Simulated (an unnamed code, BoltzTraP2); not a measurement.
# Strain and the band edges of Sc2AsP (invented, CuAu-ordered zincblende type)

Wanted: volume and shear deformation potentials of Sc2AsP (invented, CuAu-ordered zincblende type), with elastic constants from the same runs. The cell was relaxed beforehand at this level; its volume lies 26.8 % under that of the starting entry.

Calculated with the unnamed code; DFT PBEsol, scalar-relativistic, plane waves, PAW.

### Step 1. The starting structure

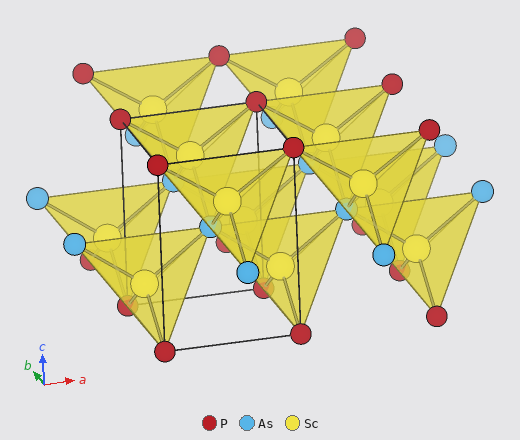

The starting structure, seen slightly off an axis (phosphorus red, arsenic blue, scandium yellow). 2×2×1 cells are drawn. Some periodic images of atoms are drawn too.

Structure file:

```cif
data_structure
_symmetry_space_group_name_H-M 'P-4m2'
_symmetry_Int_Tables_number 115
_cell_length_a 4.2131
_cell_length_b 4.2131
_cell_length_c 5.9398
_cell_angle_alpha 90.000
_cell_angle_beta 90.000
_cell_angle_gamma 90.000
_cell_volume 105.43
loop_
_atom_site_label
_atom_site_type_symbol
_atom_site_symmetry_multiplicity
_atom_site_Wyckoff_symbol
_atom_site_fract_x
_atom_site_fract_y
_atom_site_fract_z
_atom_site_occupancy
P1 P 1 a 0.00000 0.00000 0.00000 1
As1 As 1 c 0.50000 0.50000 0.50000 1
Sc1 Sc 2 g 0.00000 0.50000 0.24055 1
```

### Step 2. Tight relaxation

The runs that follow take small differences, which need a base closer to rest than an ordinary relaxation gives.

The input, input.yaml:

```yaml
crystal:
  lattice:
    - [4.2130544208, 0.0, 0.0]
    - [0.0, 4.2130544208, 0.0]
    - [0.0, 0.0, 5.9398218516]
  atoms:
    - { symbol: P, position: [0.0, 0.0, 0.0] }
    - { symbol: As, position: [0.5, 0.5, 0.5] }
    - { symbol: Sc, position: [0.0, 0.5, 0.2405501075] }
    - { symbol: Sc, position: [0.5, 0.0, 0.7594498925] }
kpoints:
  mp_grid: { grid: [6, 6, 6] }
hamiltonian:
  xc: pbesol
scf:
  occupations: { method: fixed }
output:
  forces: true
  stress: true
  eigenvalues: true
relax:
  adjacent_minimum: "off"
  f_tol: 0.001
  max_steps: 60
  cell: { stress_tol: 0.01 }
```

The run is started by

```bash
> dft run input.yaml --threads 2 --pin off --max-ram 5120MiB --backend cpu --events-out ev --progress --plain --runs-dir out
```

Numbers of over 12 decimals in the logs are rounded to 6 here.

Log:

```text
Engine: dft, x86_64-unknown-linux-gnu
Pseudopotentials: kind: paw
Pseudopotential: P, paw, valence charge 5, recommended cutoff 420 eV (normal), P.paw
Pseudopotential: As, paw, valence charge 15, recommended cutoff 420 eV (normal), As.paw
Pseudopotential: Sc, paw, valence charge 11, recommended cutoff 420 eV (normal), Sc.paw
Functional definition: PBEsol
  exchange = pbesol_x
[...]
F+E_penalty+E_count = -9779.28165603 eV   max|allowed force component| = 9.558e-4 eV/Å   (the final SCF, on the basis selected at the relaxed cell)
  cell:  # Å, volume = 105.4391 Å³
    - [4.216635, 0.0, 0]
    - [0.0, 4.216635, 0.0]
    - [0, 0.0, 5.930204]
  atoms:
    - { symbol: P, position: [0, 0.0, 0] }
    - { symbol: As, position: [0.5, 0.5, 0.500000] }
    - { symbol: Sc, position: [0, 0.5, 0.240541] }
    - { symbol: Sc, position: [0.5, 0.0, 0.759459] }
[key lines of the parts left out:]
SCF converged after 5 iterations
Free energy (F): -9779.281656 eV
Fermi energy:    5.539230 eV
P = ⅓ Tr σ = -0.0030 GPa (-0.030 kbar)
```

Elapsed: 14 s, on 2 threads of Intel Xeon 6975P-C (Granite Rapids), shared host; peak memory 0.48 GiB; 28 s of CPU time.

Relaxation path:

```tsv
step	energy less that of the first step (eV)	largest force component (eV/Å)	pressure (GPa)	volume (Å³)
1	0.0000	0.0011	0.00	105.43
2	0.0000	0.0010	0.00	105.44
3	0.0000	0.0016	-0.01	105.45
4	0.0000	0.0010	0.00	105.44
5*	0.0000	0.0010	0.00	105.44
```

Relaxation steps marked * repeat the geometry before them on a plane-wave basis chosen anew for their cell, so energy and pressure can jump there.

The run keeps the 8 symmetry operations that it works with, so distortions that break them were not tested.

```tsv
conventional cell, symmetrised	before	after	change
a (Å)	4.213	4.217	+0.1 %
b (Å)	4.213	4.217	+0.1 %
c (Å)	5.940	5.930	-0.2 %
volume (Å³/atom)	26.36	26.36	+0.0 %
```

Final coordinates:

```cif
data_structure
_symmetry_space_group_name_H-M 'P 1'
_symmetry_Int_Tables_number 1
_cell_length_a 4.2166
_cell_length_b 4.2166
_cell_length_c 5.9302
_cell_angle_alpha 90.000
_cell_angle_beta 90.000
_cell_angle_gamma 90.000
_cell_volume 105.44
loop_
_atom_site_label
_atom_site_type_symbol
_atom_site_fract_x
_atom_site_fract_y
_atom_site_fract_z
_atom_site_occupancy
P1 P 0.00000 0.00000 0.00000 1
As2 As 0.50000 0.50000 0.50000 1
Sc3 Sc 0.00000 0.50000 0.24054 1
Sc4 Sc 0.50000 0.00000 0.75946 1
```

This step gave:

```
free energy                         : -9779.2817 eV
pressure                            : -0.003041 GPa
energy per atom                     : -2444.8204 eV
volume per atom                     : 26.36 Å³
VBM k                               : 0, 0, 0
CBM k                               : -0.5, -0.5, 0
gap on the ground-state mesh        : 1.354 eV
direct gap on the ground-state mesh : 1.382 eV
```

The cell grew by 0.0 % in volume.

### Step 3. Effective masses

Central differences along 13 directions give the curvature at each extremum. Two step lengths are used, which the caption names.

The input, input.yaml:

```yaml
crystal:
  lattice:
    - [4.2166350442, 0.0, 0.0]
    - [0.0, 4.2166350442, 0.0]
    - [0.0, 0.0, 5.9302040237]
  atoms:
    - { symbol: P, position: [0.0, 0.0, 0.0] }
    - { symbol: As, position: [0.5, 0.5, 0.5] }
    - { symbol: Sc, position: [0.0, 0.5, 0.2405413172] }
    - { symbol: Sc, position: [0.5, 0.0, 0.7594586828] }
kpoints:
  mp_grid: { grid: [6, 6, 6] }
hamiltonian:
  xc: pbesol
scf:
  occupations: { method: gaussian, width: 0.01 }
  n_extra_bands: 10
output:
  eigenvalues: true
  eigenstates:
    kpoints:
      - [-0.5, -0.5, 0.0]
      - [-0.494631214, -0.5, 0.0]
      - [-0.5, -0.494631214, 0.0]
      - [-0.5, -0.5, 0.00755057]
      - [-0.496203695, -0.496203695, 0.0]
      - [-0.496203695, -0.503796305, 0.0]
      - [-0.496203695, -0.5, 0.005339059]
      - [-0.496203695, -0.5, -0.005339059]
      [... 204 more points cut here ...]
checkpoint:
  read: start.run
  write: ck
  compress: false
  write_wavefunctions: false
  write_every: 100000
```

Log:

```text
Warning: checkpoint.read: basis.xc_grid differs: saved 2, current 1 (points along each axis for each point of the dense box; where the key is left out runs that use forces, runs that use the stress, dielectric runs by a finite field, finite-displacement phonons, runs of phonons.displacement_patterns under a GGA or a meta-GGA, phonons by method: dfpt, dielectric runs by the response, runs on support functions, runs on [...]
[...]
--- Band table (eV; the first three rows and the last of 40) ---
  k-point 0: bands = [... 17 lower, 4.9152, 4.9775, 5.5392, 5.5392, 6.9907, 8.3228, 8.3682, 8.6356, ... 6 higher]
  k-point 1: bands = [... 17 lower, 4.9308, 4.9308, 5.4923, 5.4923, 7.0572, 8.2576, 8.3587, 8.9270, ... 6 higher]
  k-point 2: bands = [... 17 lower, 4.9706, 4.9706, 5.3928, 5.3928, 7.2628, 7.9692, 8.4551, 8.8140, ... 6 higher]
  k-point 39: bands = [... 17 lower, 4.4368, 4.4368, 5.3227, 5.3386, 7.0197, 7.2138, 8.2183, 8.2183, ... 6 higher]
[key lines of the parts left out:]
SCF converged after 6 iterations
Free energy (F): -9779.281657 eV
Fermi energy:    6.216375 eV
```

The job ended after 12 s (2 threads; peak memory 0.64 GiB).

Numbers from this step:

| Item | Value |
| --- | --- |
| gap | 1.354 eV |
| least direct gap at the extrema | 1.382 eV |

Principal masses from central differences at 0.008 and 0.03 1/Å; none where several bands meet, where no mass tensor could be fitted or where the gap at the point is too small for a parabola. Band extrema:

```tsv
band	point	k1	k2	k3	valleys in the zone	degeneracy	E - E_VBM (eV)	direct gap there (eV)	m1 (m_e)	m2 (m_e)	m3 (m_e)	DOS mass of one valley (m_e)	conductivity mass (m_e)	non-parabolicity (1/eV)
conduction	M	-0.5	-0.5	0	1	1	1.354	1.382	2.08	2.08	2.88	2.32	2.29	-
conduction	Γ	0	0	0	1	1	1.451	1.451	1.8	3.22	3.22	2.65	2.55	-
valence	Γ	0	0	0	1	2	0	1.451	-	-	-	-	-	-
valence	M	-0.5	-0.5	0	1	1	-0.0277	1.382	1.51	1.51	2.57	1.8	1.75	-
```

The refined gap is 1.354 eV, within a few meV of the value on the ground-state mesh.

### Step 4. Strained cell: uniform, +0.5 %

Uniform scaling of the cell gives the volume potentials and the stiffness against it.

The cell differs from the one that the last finished run ended in (a 4.217 → 4.238 Å, b 4.217 → 4.238 Å, c 5.930 → 5.960 Å).

The input, input.yaml:

```yaml
crystal:
  lattice:
    - [4.2377182194, 0.0, 0.0]
    - [0.0, 4.2377182194, 0.0]
    - [0.0, 0.0, 5.9598550438]
  atoms:
    - { symbol: P, position: [0.0, 0.0, 0.0] }
    - { symbol: As, position: [0.5, 0.5, 0.5] }
    - { symbol: Sc, position: [0.0, 0.5, 0.2405413172] }
    - { symbol: Sc, position: [0.5, 0.0, 0.7594586828] }
kpoints:
  mp_grid: { grid: [6, 6, 4] }
hamiltonian:
  xc: pbesol
scf:
  occupations: { method: gaussian, width: 0.01 }
  n_extra_bands: 8
output:
  forces: true
  stress: true
  eigenvalues: true
  eigenstates: { kpoints: [[0.5, 0.5, 0.0], [0.0, 0.0, 0.0], [0.0, 0.0, 0.0]] }
  write_potential: true
  volumetric_format: npy
relax:
  adjacent_minimum: "off"
  f_tol: 0.002
  max_steps: 30
```

Log:

```text
[...]
k-point 29: bands = [... 17 lower, 4.3012, 4.3012, 5.1789, 5.1946, 6.8799, 7.0715, 8.0468, 8.0468, ... 4 higher]
--- Relaxed structure (2 steps of the walk, 2 accepted, 0 SCFs on fresh bases) ---
  F+E_penalty+E_count = -9779.27696848 eV   max|allowed force component| = 2.746e-4 eV/Å
  atoms:
    - { symbol: P, position: [0.0, 0.0, 0.0] }
    - { symbol: As, position: [0.5, 0.5, 0.5] }
    - { symbol: Sc, position: [0.0, 0.5, 0.2405413172] }
    - { symbol: Sc, position: [0.5, 0.0, 0.7594586828] }
[key lines of the parts left out:]
SCF converged after 6 iterations
Free energy (F): -9779.276968 eV
Fermi energy:    6.076320 eV
P = ⅓ Tr σ = -0.9216 GPa (-9.216 kbar)
```

Run time: 4.8 s. Hardware: 2 threads; peak memory 0.46 GiB; 9.1 s of CPU time.

Hardly anything moved in the relaxation; the energy changed by under 0.2 meV an atom.

From the run's Fermi level; bands 1 to 21 are filled. Levels at the listed points:

```tsv
k1	k2	k3	band 19 (eV)	band 20 (eV)	band 21 (eV)	band 22 (eV)	band 23 (eV)	band 24 (eV)
0.5	0.5	0	-0.7241	-0.7199	-0.7128	0.6842	0.8707	2.346
0	0	0	-1.228	-0.6843	-0.6843	0.7803	2.077	2.121
0	0	0	-1.228	-0.6843	-0.6843	0.7803	2.077	2.121
```

The pressure is -0.92 GPa.

### Step 5. Strained cell: uniform, -0.5 %

The opposite sign, so that central differences cancel the even orders.

The cell differs from the one that the last finished run ended in (a 4.238 → 4.196 Å, b 4.238 → 4.196 Å, c 5.960 → 5.901 Å).

Changes to input.yaml since step 4:

```diff
@@ -2,5 +2,5 @@
   lattice:
-    - [4.2377182194, 0.0, 0.0]
-    - [0.0, 4.2377182194, 0.0]
-    - [0.0, 0.0, 5.9598550438]
+    - [4.195551869, 0.0, 0.0]
+    - [0.0, 4.195551869, 0.0]
+    - [0.0, 0.0, 5.9005530036]
   atoms:
```

Log:

```text
[...]
Crystal: 4 atoms, lattice volume = 103.865 Å³
Basis set: ecut = 420 eV, 1983 PW (Γ), exchange–correlation on 60×60×80 points (8 copies of the dense FFT grid, shifted against one another)
Bands: 29, of which v1, the nominal top of the filled ones, is band 21 counted from 1 (20 counted from 0)
Symmetry: 8 space group operations
[...]
k-point 29: bands = [... 17 lower, 4.5755, 4.5755, 5.4695, 5.4859, 7.1617, 7.3584, 8.3926, 8.3926, ... 4 higher]
--- Relaxed structure (2 steps of the walk, 2 accepted, 0 SCFs on fresh bases) ---
  F+E_penalty+E_count = -9779.27689409 eV   max|allowed force component| = 1.424e-3 eV/Å
  atoms:
    - { symbol: P, position: [0.0, 0.0, 0.0] }
    - { symbol: As, position: [0.5, 0.5, 0.500000] }
    - { symbol: Sc, position: [0.0, 0.5, 0.240541] }
    - { symbol: Sc, position: [0.5, 0.0, 0.759459] }
[key lines of the parts left out:]
SCF converged after 6 iterations
Free energy (F): -9779.276894 eV
Fermi energy:    6.359149 eV
P = ⅓ Tr σ = 0.9746 GPa (9.746 kbar)
```

Wall time 4.6 s (2 threads); peak memory 0.43 GiB; 8.8 s of CPU time.

Hardly anything moved in the relaxation; the energy changed by under 0.2 meV an atom.

From the run's Fermi level; bands 1 to 21 are filled. Levels at the listed points:

```tsv
k1	k2	k3	band 19 (eV)	band 20 (eV)	band 21 (eV)	band 22 (eV)	band 23 (eV)	band 24 (eV)
0.5	0.5	0	-0.7073	-0.7022	-0.6964	0.6693	0.8577	2.433
0	0	0	-1.25	-0.6694	-0.6694	0.7677	2.136	2.183
0	0	0	-1.25	-0.6694	-0.6694	0.7677	2.136	2.183
```

The pressure is 0.97 GPa.

### Step 6. Strained cell: along x, +0.5 %

A stretch along x gives the potentials and stresses for that axis.

The cell differs from the one that the last finished run ended in (a 4.196 → 4.238 Å, b 4.196 → 4.217 Å, c 5.901 → 5.930 Å).

Changes to input.yaml since step 5:

```diff
@@ -2,5 +2,5 @@
   lattice:
-    - [4.195551869, 0.0, 0.0]
-    - [0.0, 4.195551869, 0.0]
-    - [0.0, 0.0, 5.9005530036]
+    - [4.2377182194, 0.0, 0.0]
+    - [0.0, 4.2166350442, 0.0]
+    - [0.0, 0.0, 5.9302040237]
   atoms:
```

Log:

```text
[...]
Crystal: 4 atoms, lattice volume = 105.966 Å³
Basis set: ecut = 420 eV, 2055 PW (Γ), exchange–correlation on 60×60×80 points (8 copies of the dense FFT grid, shifted against one another)
Bands: 29, of which v1, the nominal top of the filled ones, is band 21 counted from 1 (20 counted from 0)
Symmetry: 4 space group operations
[...]
k-point 47: bands = [... 17 lower, 4.3896, 4.3964, 5.2752, 5.2899, 6.9759, 7.1696, 8.1517, 8.1627, ... 4 higher]
--- Relaxed structure (4 steps of the walk, 4 accepted, 0 SCFs on fresh bases) ---
  F+E_penalty+E_count = -9779.28099007 eV   max|allowed force component| = 6.113e-5 eV/Å
  atoms:
    - { symbol: P, position: [0.0, 0.0, -0.000568121] }
    - { symbol: As, position: [0.5, 0.5, 0.499456] }
    - { symbol: Sc, position: [0.0, 0.5, 0.241049] }
    - { symbol: Sc, position: [0.5, 0.0, 0.760063] }
[key lines of the parts left out:]
SCF converged after 6 iterations
Free energy (F): -9779.280990 eV
Fermi energy:    6.174167 eV
P = ⅓ Tr σ = -0.3177 GPa (-3.177 kbar)
```

The job ended after 13 s (2 threads; peak memory 0.47 GiB; 25 s of CPU time).

No atom moved by 0.005 Å in the relaxation.

From the run's Fermi level; bands 1 to 21 are filled. Levels at the listed points:

```tsv
k1	k2	k3	band 19 (eV)	band 20 (eV)	band 21 (eV)	band 22 (eV)	band 23 (eV)	band 24 (eV)
0.5	0.5	0	-0.7191	-0.7133	-0.7076	0.673	0.8602	2.362
0	0	0	-1.237	-0.7086	-0.673	0.7756	2.087	2.142
0	0	0	-1.237	-0.7086	-0.673	0.7756	2.087	2.142
```

### Step 7. Strained cell: along x, -0.5 %

The opposite sign, so that central differences cancel the even orders.

The cell differs from the one that the last finished run ended in (a 4.238 → 4.196 Å).

Changes to input.yaml since step 6:

```diff
@@ -2,3 +2,3 @@
   lattice:
-    - [4.2377182194, 0.0, 0.0]
+    - [4.195551869, 0.0, 0.0]
     - [0.0, 4.2166350442, 0.0]
```

Log:

```text
[...]
Crystal: 4 atoms, lattice volume = 104.912 Å³
Basis set: ecut = 420 eV, 2011 PW (Γ), exchange–correlation on 60×60×80 points (8 copies of the dense FFT grid, shifted against one another)
Bands: 29, of which v1, the nominal top of the filled ones, is band 21 counted from 1 (20 counted from 0)
Symmetry: 4 space group operations
[...]
--- Relaxed structure (4 steps of the walk, 4 accepted, 0 SCFs on fresh bases) ---
  F+E_penalty+E_count = -9779.28100290 eV   max|allowed force component| = 3.447e-4 eV/Å
  atoms:
    - { symbol: P, position: [0.0, 0.0, 0.000574426] }
    - { symbol: As, position: [0.500000, 0.500000, 0.500547] }
    - { symbol: Sc, position: [0.0, 0.500000, 0.240010] }
    - { symbol: Sc, position: [0.500000, 0.0, 0.758868] }
[key lines of the parts left out:]
SCF converged after 6 iterations
Free energy (F): -9779.281003 eV
Fermi energy:    6.277347 eV
P = ⅓ Tr σ = 0.3170 GPa (3.170 kbar)
```

Run time: 13 s. Hardware: 2 threads; peak memory 0.51 GiB; 25 s of CPU time.

No atom moved by 0.005 Å in the relaxation.

From the run's Fermi level; bands 1 to 21 are filled. Levels at the listed points:

```tsv
k1	k2	k3	band 19 (eV)	band 20 (eV)	band 21 (eV)	band 22 (eV)	band 23 (eV)	band 24 (eV)
0.5	0.5	0	-0.7278	-0.726	-0.7205	0.6629	0.851	2.387
0	0	0	-1.259	-0.6993	-0.6629	0.7544	2.108	2.143
0	0	0	-1.259	-0.6993	-0.6629	0.7544	2.108	2.143
```

(Part 1 of 2 ends here.)

[Launcher and loader lines and one remark on files are left out of these logs.]

[Logs are printed without paths, hosts, clocks, repeated set-up lines and the standing remarks that a program may print on its own settings, such as how far it seeks lower states.]

[Hosts, paths, dates, database ids (printed as entryN), source tags and the programs' standing remarks are cut or masked in the printed files.]
